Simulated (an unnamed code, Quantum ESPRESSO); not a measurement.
**CuSb (Pm-3m): what goes wrong in a phonon run**

Aim: a sound run on CuSb (Pm-3m), then inputs with one fault each.

Calculated with Quantum ESPRESSO 7.5; DFT PBE, scalar-relativistic, plane waves, GBRV ultrasoft pseudopotentials.

The structure was built from a prototype and need not be the compound's stable phase.

**1. The starting structure**

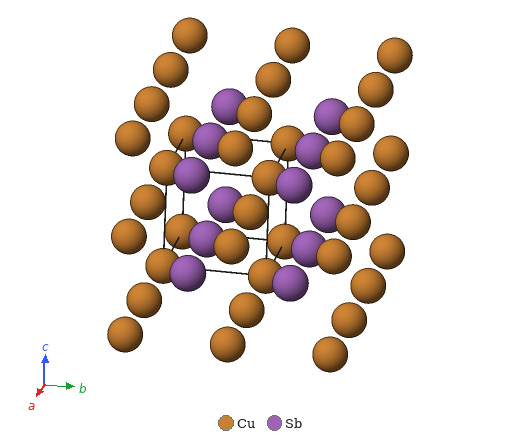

Start, viewed slightly off an axis; copper orange, antimony purple. 3×2×2 cells are drawn. Some periodic images of atoms are drawn too.

**2. Self-consistent run for the response**

Perturbation theory inherits every error of the wavefunctions, so the threshold is set near the limit of the arithmetic. Occupations are smeared.

Input file scf.in:

```
 &control
    calculation='scf',
    prefix='x',
    outdir='./tmp',
    pseudo_dir='./pseudo',
    tprnfor=.true.,
    tstress=.true.,
 /
 &system
    ibrav=1,
    celldm(1)=6.39952737,
    nat=2,
    ntyp=2,
    ecutwfc=45.0,
    ecutrho=270.0,
    occupations='smearing',
    smearing='mv',
    degauss=0.02,
 /
 &electrons
    conv_thr=1.0d-12,
    mixing_beta=0.7,
    electron_maxstep=100,
 /
ATOMIC_SPECIES
 Cu     63.5460  Cu.upf
 Sb    121.7600  Sb.upf
ATOMIC_POSITIONS crystal
 Cu     0.000000000   0.000000000   0.000000000
 Sb     0.500000000   0.500000000   0.500000000
K_POINTS automatic
 12 12 12 0 0 0
```

On the command line:

```bash
$ OMP_NUM_THREADS=1 mpirun -n 4 pw.x -nk 4 -in scf.in > scf.out
```

Log:

```text
[banners, grids, parts of the stress and lines that vanish by symmetry left out]
Program PWSCF v.7.5
     bravais-lattice index     =            1
     lattice parameter (alat)  =       6.3995  a.u.
[...]
kinetic-energy cutoff     =      45.0000  Ry
     charge density cutoff     =     270.0000  Ry
     scf convergence threshold =      1.0E-12
[...]
Exchange-correlation=  SLA  PW   PBX  PBC
                           (   1   4   3   4   0   0   0)
[...]
48 Sym. Ops., with inversion, found
[...]
number of k points=    84  Marzari-Vanderbilt smearing, width (Ry)=  0.0200
[...]
End of self-consistent calculation
[...]
the Fermi energy is    13.4178 ev
!    total energy              =    -588.68833821 Ry
[...]
convergence has been achieved in  27 iterations
[...]
atom    1 type  1   force =     0.00000000    0.00000000    0.00000000
     atom    2 type  2   force =     0.00000000    0.00000000    0.00000000
     Total force =     0.000000     Total SCF correction =     0.000000
[...]
total   stress  (Ry/bohr**3)                   (kbar)     P=       -1.85
[...]
XML data file, charge density, pseudopotentials, collected wavefunctions

   JOB DONE.
```

Wall time 13 s (4 MPI ranks of Intel Xeon 6975P-C (Granite Rapids), shared host).

Numbers from this step:

* volume per atom: 19.42 Å³
* pressure: -0.1850 GPa
* gap on the k-mesh: 0 eV

The cell stands at -0.18 GPa, close enough for phonons.

**3. Zone-centre response**

At q = 0 one unit cell holds all displacements; symmetry groups them into irreducible representations that are solved one by one. With smeared occupations no response to a homogeneous field can be asked.

Input file ph.in:

```
phonons
 &inputph
    prefix='x',
    outdir='./tmp',
    fildyn='g.dyn',
    tr2_ph=1.0d-18,
    alpha_mix(1)=0.4,
    nmix_ph=8,
 /
0.000000000000 0.000000000000 0.000000000000
```

On the command line:

```bash
$ OMP_NUM_THREADS=1 mpirun -n 4 ph.x -nk 4 -in ph.in > ph.out
```

Log:

```text
[banners, grids, parts of the stress and lines that vanish by symmetry left out]
[banner, memory and clock lines left out]
Program PHONON v.7.5

     ./tmp/x.save/

     IMPORTANT: XC functional enforced from input :
     Exchange-correlation= PBE
                           (   1   4   3   4   0   0   0)
     Any further DFT definition will be discarded
     Please, verify this is what you really want

     G-vector sticks info

     Check: negative core charge=   -0.000005
     Reading collected, re-writing distributed wavefunctions in ./tmp/

     Number and degeneracy of irreps per q-point
       N         xq(1)         xq(2)         xq(3)   N irreps
       1   0.000000000   0.000000000   0.000000000       2
        3   3

     Calculation of q =    0.0000000   0.0000000   0.0000000

     phonons

     bravais-lattice index     =            1
     lattice parameter (alat)  =       6.3995  a.u.
     unit-cell volume          =     262.0859 (a.u.)^3
     number of atoms/cell      =            2
     number of atomic types    =            2
     kinetic-energy cut-off    =      45.0000  Ry
     charge density cut-off    =     270.0000  Ry
     convergence threshold     =      1.0E-18
     beta                      =       0.4000
     number of iterations used =            8
     Exchange-correlation= PBE
                           (   1   4   3   4   0   0   0)

     celldm(1)=    6.39953  celldm(2)=    0.00000  celldm(3)=    0.00000
     celldm(4)=    0.00000  celldm(5)=    0.00000  celldm(6)=    0.00000

     crystal axes: (cart. coord. in units of alat)
               a(1) = (  1.0000  0.0000  0.0000 )
               a(2) = (  0.0000  1.0000  0.0000 )
               a(3) = (  0.0000  0.0000  1.0000 )

     reciprocal axes: (cart. coord. in units 2 pi/alat)
               b(1) = (  1.0000  0.0000  0.0000 )
               b(2) = (  0.0000  1.0000  0.0000 )
               b(3) = (  0.0000  0.0000  1.0000 )

     Atoms inside the unit cell:

     Cartesian axes

     site n.  atom      mass           positions (alat units)
        1  Cu     63.5460   tau(    1) = (    0.00000    0.00000    0.00000  )
        2  Sb    121.7600   tau(    2) = (    0.50000    0.50000    0.50000  )

     Computing dynamical matrix for
                    q = (   0.0000000   0.0000000   0.0000000 )

     49 Sym.Ops. (with q -> -q+G )

     G cutoff =  280.0914  (  19597 G-vectors)     FFT grid: ( 36, 36, 36)
     G cutoff =  186.7276  (  10779 G-vectors)  smooth grid: ( 27, 27, 27)

     number of k points=    84  Marzari-Vanderbilt smearing, width (Ry)=  0.0200
                       cart. coord. in units 2pi/alat
        k(    1) = (   0.0000000   0.0000000   0.0000000), wk =   0.0011574
        k(    2) = (   0.0000000   0.0000000   0.0833333), wk =   0.0069444
        k(    3) = (   0.0000000   0.0000000   0.1666667), wk =   0.0069444
        [... further k-points left out ...]

     PseudoPot. # 1 for Cu read from file:
     ./pseudo/Cu.upf
     Pseudo is Ultrasoft + core correction, Zval = 19.0
     Using radial grid of  867 points,  6 beta functions with:
                l(1) =   0
                l(2) =   0
                l(3) =   1
                l(4) =   1
                l(5) =   2
                l(6) =   2
     Q(r) pseudized with  8 coefficients,  rinner =    1.150   1.150   1.150
                                                       1.150   1.150

     PseudoPot. # 2 for Sb read from file:
     ./pseudo/Sb.upf
     Pseudo is Ultrasoft + core correction, Zval = 15.0
     Using radial grid of  891 points,  6 beta functions with:
                l(1) =   0
                l(2) =   0
                l(3) =   1
                l(4) =   1
                l(5) =   2
                l(6) =   2
     Q(r) pseudized with  8 coefficients,  rinner =    1.350   1.350   1.350
                                                       1.350   1.350

     Mode symmetry, O_h (m-3m)  point group:

     Atomic displacements:
     There are    2 irreducible representations

     Representation     1      3 modes -  To be done

     Representation     2      3 modes -  To be done

     Alpha used in Ewald sum =   2.5000

     Representation #   1 modes #   1   2   3

     Self-consistent Calculation
      iter #   1   av.it.:   9.0
      thresh= 1.000E-02 alpha_mix =  0.400 |ddv_scf|^2 =  5.612E-06
      iter #   2   av.it.:  14.6
      thresh= 2.369E-04 alpha_mix =  0.400 |ddv_scf|^2 =  2.728E-07
      iter #   3   av.it.:  14.9
      thresh= 5.223E-05 alpha_mix =  0.400 |ddv_scf|^2 =  1.046E-08
      iter #   4   av.it.:  16.3
      thresh= 1.023E-05 alpha_mix =  0.400 |ddv_scf|^2 =  2.647E-10
      iter #   5   av.it.:  16.5
      thresh= 1.627E-06 alpha_mix =  0.400 |ddv_scf|^2 =  5.325E-12
      iter #   6   av.it.:  15.7
      thresh= 2.308E-07 alpha_mix =  0.400 |ddv_scf|^2 =  1.119E-12
      iter #   7   av.it.:  16.0
      thresh= 1.058E-07 alpha_mix =  0.400 |ddv_scf|^2 =  2.337E-15
      iter #   8   av.it.:  16.9
      thresh= 4.834E-09 alpha_mix =  0.400 |ddv_scf|^2 =  1.670E-16
      iter #   9   av.it.:  16.7
      thresh= 1.292E-09 alpha_mix =  0.400 |ddv_scf|^2 =  3.940E-18
      iter #  10   av.it.:  17.5
      thresh= 1.985E-10 alpha_mix =  0.400 |ddv_scf|^2 =  6.458E-20

     End of self-consistent calculation

     Convergence has been achieved

     Representation #   2 modes #   4   5   6

     Self-consistent Calculation
      iter #   1   av.it.:  10.5
      thresh= 1.000E-02 alpha_mix =  0.400 |ddv_scf|^2 =  1.616E-05
      iter #   2   av.it.:  15.0
      thresh= 4.020E-04 alpha_mix =  0.400 |ddv_scf|^2 =  2.069E-06
      iter #   3   av.it.:  15.4
      thresh= 1.438E-04 alpha_mix =  0.400 |ddv_scf|^2 =  8.150E-08
      iter #   4   av.it.:  16.6
      thresh= 2.855E-05 alpha_mix =  0.400 |ddv_scf|^2 =  1.013E-09
      iter #   5   av.it.:  16.8
      thresh= 3.182E-06 alpha_mix =  0.400 |ddv_scf|^2 =  2.345E-11
      iter #   6   av.it.:  15.9
      thresh= 4.842E-07 alpha_mix =  0.400 |ddv_scf|^2 =  4.638E-12
      iter #   7   av.it.:  16.6
      thresh= 2.153E-07 alpha_mix =  0.400 |ddv_scf|^2 =  5.894E-14
      iter #   8   av.it.:  17.3
      thresh= 2.428E-08 alpha_mix =  0.400 |ddv_scf|^2 =  2.261E-16
      iter #   9   av.it.:  16.6
      thresh= 1.504E-09 alpha_mix =  0.400 |ddv_scf|^2 =  6.312E-17
      iter #  10   av.it.:  16.2
      thresh= 7.945E-10 alpha_mix =  0.400 |ddv_scf|^2 =  2.192E-19

     End of self-consistent calculation

     Convergence has been achieved

     Number of q in the star =    1
     List of q in the star:
          1   0.000000000   0.000000000   0.000000000

     Diagonalizing the dynamical matrix

     q = (    0.000000000   0.000000000   0.000000000 )

 **************************************************************************
     freq (    1) =       0.133854 [THz] =       4.464876 [cm-1]
     freq (    2) =       0.133854 [THz] =       4.464876 [cm-1]
     freq (    3) =       0.133854 [THz] =       4.464876 [cm-1]
     freq (    4) =       1.828096 [THz] =      60.978723 [cm-1]
     freq (    5) =       1.828096 [THz] =      60.978723 [cm-1]
     freq (    6) =       1.828096 [THz] =      60.978723 [cm-1]
 **************************************************************************

     Mode symmetry, O_h (m-3m)  point group:

     freq (   1-   3) =          4.5  [cm-1]   --> T_1u G_15  G_4- I
     freq (   4-   6) =         61.0  [cm-1]   --> T_1u G_15  G_4- I
```

It took 2 min on 4 MPI ranks.

Read from the output:

* largest acoustic frequency at the zone centre before the sum rule: 4.46 cm⁻¹
* highest optical zone-centre mode (no LO-TO term): 60.98 cm⁻¹
* lowest optical zone-centre mode: 60.98 cm⁻¹

The acoustic modes at Γ come out as far as 4.5 cm⁻¹ from zero, where they should vanish, a small numerical error.

**4. Self-consistent run for the response: a potential file that isn't there**

Changes to scf.in since step 2:

```diff
@@ -20,8 +20,8 @@
  &electrons
-    conv_thr=1.0d-12,
+    conv_thr=1.0d-10,
     mixing_beta=0.7,
-    electron_maxstep=100,
+    electron_maxstep=60,
  /
 ATOMIC_SPECIES
- Cu     63.5460  Cu.upf
+ Cu     63.5460  Cu.UPF
  Sb    121.7600  Sb.upf
```

On the command line:

```bash
$ OMP_NUM_THREADS=1 mpirun -n 4 pw.x -nk 4 -in scf.in > scf.out
```

Log:

```text
[banner, memory and clock lines left out]
Program PWSCF v.7.5

 %%%%%%%%%%%%%%%%%%%%%%%%%%%%%%%%%%%%%%%%%%%%%%%%%%%%%%%%%%%%%%%%%%%%%%%%%%%%%%
     Error in routine readpp (1):
     file ./pseudo/Cu.UPF not found
 %%%%%%%%%%%%%%%%%%%%%%%%%%%%%%%%%%%%%%%%%%%%%%%%%%%%%%%%%%%%%%%%%%%%%%%%%%%%%%

     stopping ...
```

It took 0.68 s on 4 MPI ranks.

The program refused the input: “Error in routine readpp (1): file ./pseudo/Cu.UPF not found”.

The fault: a potential file that isn't there.

File names are case-sensitive and are looked up in pseudo_dir.

**5. Self-consistent run for the response: a smearing far too narrow for the mesh**

A fault is put into the input on purpose.

Changes to scf.in since step 4:

```diff
@@ -17,3 +17,3 @@
     smearing='mv',
-    degauss=0.02,
+    degauss=5.0d-04,
  /
@@ -25,3 +25,3 @@
 ATOMIC_SPECIES
- Cu     63.5460  Cu.UPF
+ Cu     63.5460  Cu.upf
  Sb    121.7600  Sb.upf
```

Log:

```text
[banners, grids, parts of the stress and lines that vanish by symmetry left out]
[banner, memory and clock lines left out]
Program PWSCF v.7.5

[...]
kinetic-energy cutoff     =      45.0000  Ry
     charge density cutoff     =     270.0000  Ry
     scf convergence threshold =      1.0E-10
[...]
Exchange-correlation=  SLA  PW   PBX  PBC
                           (   1   4   3   4   0   0   0)
[...]
48 Sym. Ops., with inversion, found
[...]
number of k points=    84  Marzari-Vanderbilt smearing, width (Ry)=  0.0005
[...]
End of self-consistent calculation
[...]
the Fermi energy is    13.4279 ev
!    total energy              =    -588.68824255 Ry
[...]
convergence has been achieved in  32 iterations
[...]
atom    1 type  1   force =     0.00000000    0.00000000    0.00000000
     atom    2 type  2   force =     0.00000000    0.00000000    0.00000000
     Total force =     0.000000     Total SCF correction =     0.000000
[...]
total   stress  (Ry/bohr**3)                   (kbar)     P=       -3.24
[...]
XML data file, charge density, pseudopotentials, collected wavefunctions
```

Elapsed: 15 s, on 4 MPI ranks.

The run ended normally, but on settings that are not sound.

The fault: a smearing far too narrow for the mesh; the pressure is -0.324 GPa against -0.1850 GPa in the sound run.

With so few points the Fermi surface is sampled by chance; width and mesh have to be chosen together.

[end of part 1 of 2]

[Host names and launcher messages were left out of these logs when they were recorded.]

[Logs are printed without paths, hosts, clocks, repeated set-up lines and the standing remarks that a program may print on its own settings, such as how far it seeks lower states.]

[Hosts, paths, dates, database ids (printed as entryN), source tags and the programs' standing remarks are cut or masked in the printed files.]
